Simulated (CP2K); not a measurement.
# PNH4 (SMILES NP): GFN2-xTB

What is the energy difference between two shapes of PNH4 at GFN2-xTB? 

The calculation is run with CP2K 2026.2.

3 further runs of the same task are left out: 2 that didn't finish, 1 set aside as unsound or not needed.

## 1. The system as given

PNH4: 6 atoms, total charge 0, spin state singlet. SMILES: `NP`. The shape is that of a GFN2-xTB optimisation. This is one conformer, not always the lowest.

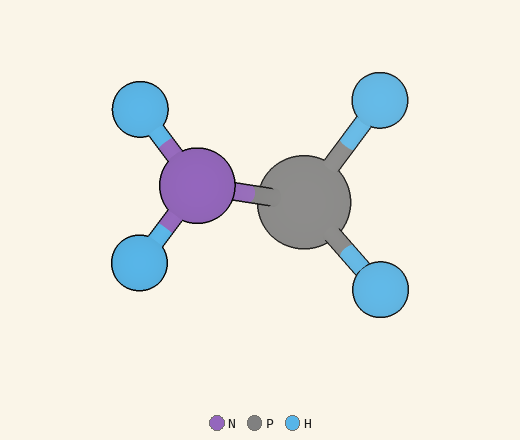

Viewed from a chosen angle; nitrogen purple, phosphorus grey, hydrogen blue.

## 2. A single-point energy at GFN2-xTB

Input file job.inp:

```
&GLOBAL
   PROJECT job
   RUN_TYPE ENERGY
   PRINT_LEVEL MEDIUM
&END GLOBAL

&FORCE_EVAL
   METHOD Quickstep
   &DFT
      CHARGE 0
      MULTIPLICITY 1
      ! Quickstep
      &QS
         METHOD XTB
         EPS_DEFAULT 1.0E-10
         &XTB
            GFN_TYPE TBLITE
            &TBLITE
               METHOD GFN2
            &END TBLITE
            CHECK_ATOMIC_CHARGES F
         &END XTB
      &END QS
      ! no periodic images
      &POISSON
         PERIODIC NONE
         POISSON_SOLVER ANALYTIC
      &END POISSON
      &SCF
         SCF_GUESS ATOMIC
         EPS_SCF 1.0E-06
         MAX_SCF 150
         ADDED_MOS 4
         &DIAGONALIZATION
            ALGORITHM STANDARD
         &END DIAGONALIZATION
         &MIXING
            METHOD DIRECT_P_MIXING
            ALPHA 0.4
         &END MIXING
         &SMEAR ON
            METHOD FERMI_DIRAC
            ELECTRONIC_TEMPERATURE [K] 300
         &END SMEAR
      &END SCF
      ! extra output
      &PRINT
         &MOMENTS
            PERIODIC F
            REFERENCE COM
            MAX_MOMENT 1
         &END MOMENTS
         &MO ON
            ENERGIES T
            OCCUPATION_NUMBERS T
            NDIGITS 6
            &EACH
               QS_SCF 0
            &END EACH
            ADD_LAST NUMERIC
         &END MO
         &HIRSHFELD OFF
         &END HIRSHFELD
      &END PRINT
   &END DFT
   ! structure
   &SUBSYS
      &CELL
         ABC [angstrom] 8.9 10.8 10
         PERIODIC NONE
      &END CELL
      &COORD
         N      0.273950    -0.744700     0.077680
         P     -0.624590     0.719370    -0.098150
         H      0.068190    -1.375060    -0.693680
         H     -0.009320    -1.225540     0.927760
         H      0.200790     1.227300    -1.107380
         H      0.090980     1.398640     0.893770
      &END COORD
      &TOPOLOGY
         &CENTER_COORDINATES
         &END CENTER_COORDINATES
      &END TOPOLOGY
   &END SUBSYS
&END FORCE_EVAL
```

Started as:

```console
OMP_NUM_THREADS=1 cp2k.psmp -i job.inp > job.out 2>&1
```

What it wrote:

```text
CP2K| version string:                                       CP2K version 2026.2
[...]
 GLOBAL| Method name                                                        CP2K
[...]
 GLOBAL| Run type                                                         ENERGY
[...]
                             - Atoms:                                          6
[...]
                             - Spherical basis functions:                     17
[...]
 Number of electrons:                                                         14
[...]
  *** SCF run converged in    11 steps ***
[...]
  Fermi energy:                                                -0.22931669764198
[...]
 TB_DIPOLE| Moment [Debye]         -0.04312442      -0.76231062       0.07124701
 TB_DIPOLE| Derivative [a.u.]       0.00000000       0.00000000       0.00000000
[...]
 ENERGY| Total FORCE_EVAL ( QS ) energy [hartree]             -7.468599026304529
[...]
```

Wall time 1.2 s (1 thread of Intel Xeon Platinum 8259CL at 2.50GHz (Skylake/Cascade Lake), shared host); peak memory 0.19 GiB.

## 3. The distorted shape at the same level

Input file molecule.inp:

```
&GLOBAL
    PROJECT_NAME molecule
    RUN_TYPE ENERGY
    PRINT_LEVEL MEDIUM
&END GLOBAL

&FORCE_EVAL
    METHOD QS
    &DFT
        &QS
            METHOD XTB
            EPS_DEFAULT 1.0E-10
            &XTB
                GFN_TYPE TBLITE
                &TBLITE
                    METHOD GFN2
                &END TBLITE
                CHECK_ATOMIC_CHARGES F
            &END XTB
        &END QS
        &POISSON
            PERIODIC NONE
            POISSON_SOLVER ANALYTIC
        &END POISSON
        &SCF
            SCF_GUESS ATOMIC
            EPS_SCF 1.0E-06
            MAX_SCF 150
            ADDED_MOS 4
            &DIAGONALIZATION
                ALGORITHM STANDARD
            &END DIAGONALIZATION
            &MIXING
                METHOD DIRECT_P_MIXING
                ALPHA 0.4
            &END MIXING
            &SMEAR ON
                METHOD FERMI_DIRAC
                ELECTRONIC_TEMPERATURE [K] 300
            &END SMEAR
        &END SCF
        &PRINT
            &MOMENTS
                PERIODIC F
                REFERENCE COM
                MAX_MOMENT 1
            &END MOMENTS
            &MO ON
                ENERGIES T
                OCCUPATION_NUMBERS T
                NDIGITS 6
                &EACH
                    QS_SCF 0
                &END EACH
                ADD_LAST NUMERIC
            &END MO
            &HIRSHFELD OFF
            &END HIRSHFELD
        &END PRINT
    &END DFT
    &SUBSYS
        &CELL
            ABC 9 10.6 10.1
            PERIODIC NONE
        &END CELL
        &COORD
            N      0.272223    -0.732512     0.198162
            P     -0.697262     0.800360    -0.163224
            H      0.126176    -1.379962    -0.655431
            H     -0.116112    -1.292694     0.903358
            H      0.257064     1.260233    -1.158109
            H      0.214947     1.221327     0.875526
        &END COORD
        &TOPOLOGY
            &CENTER_COORDINATES
            &END CENTER_COORDINATES
        &END TOPOLOGY
    &END SUBSYS
&END FORCE_EVAL
```

Started as:

```console
OMP_NUM_THREADS=1 cp2k.psmp -i molecule.inp > molecule.out 2>&1
```

What it wrote:

```text
CP2K| version string:                                       CP2K version 2026.2
[...]
 GLOBAL| Method name                                                        CP2K
[...]
 GLOBAL| Run type                                                         ENERGY
[...]
                             - Atoms:                                          6
[...]
                             - Spherical basis functions:                     17
[...]
 Number of electrons:                                                         14
[...]
  *** SCF run converged in    12 steps ***
[...]
  Fermi energy:                                                -0.26185341983114
[...]
 TB_DIPOLE| Moment [Debye]         -0.28160377      -0.09597027       0.08993559
 TB_DIPOLE| Derivative [a.u.]       0.00000000       0.00000000       0.00000000
[...]
 ENERGY| Total FORCE_EVAL ( QS ) energy [hartree]             -7.448125108753874
[...]
```

Wall time 1.2 s (1 thread of Intel Xeon Platinum 8259CL at 2.50GHz (Skylake/Cascade Lake), shared host); peak memory 0.19 GiB.

## 4. Results

Level: GFN2-xTB.

```
                                                  quantity        value
                                 first shape: total energy  -7.46860 Eh
    first shape: dipole moment (from atomic charges alone)       0.77 D
                                  first shape: HOMO energy    -10.34 eV
                                  first shape: LUMO energy     -5.33 eV
                                first shape: HOMO–LUMO gap      5.01 eV
                             distorted shape: total energy  -7.44813 Eh
distorted shape: dipole moment (from atomic charges alone)       0.31 D
                              distorted shape: HOMO energy    -10.55 eV
                              distorted shape: LUMO energy     -6.21 eV
                            distorted shape: HOMO–LUMO gap      4.34 eV
                    energy change with the atoms displaced     0.557 eV
```

In words: With the atoms displaced the energy rises by 0.56 eV (12.8 kcal/mol). The dipole (first shape) comes from point charges on the atoms alone, without atomic dipoles, so it is partial. The dipole (distorted shape) comes from point charges on the atoms alone, without atomic dipoles, so it is partial.
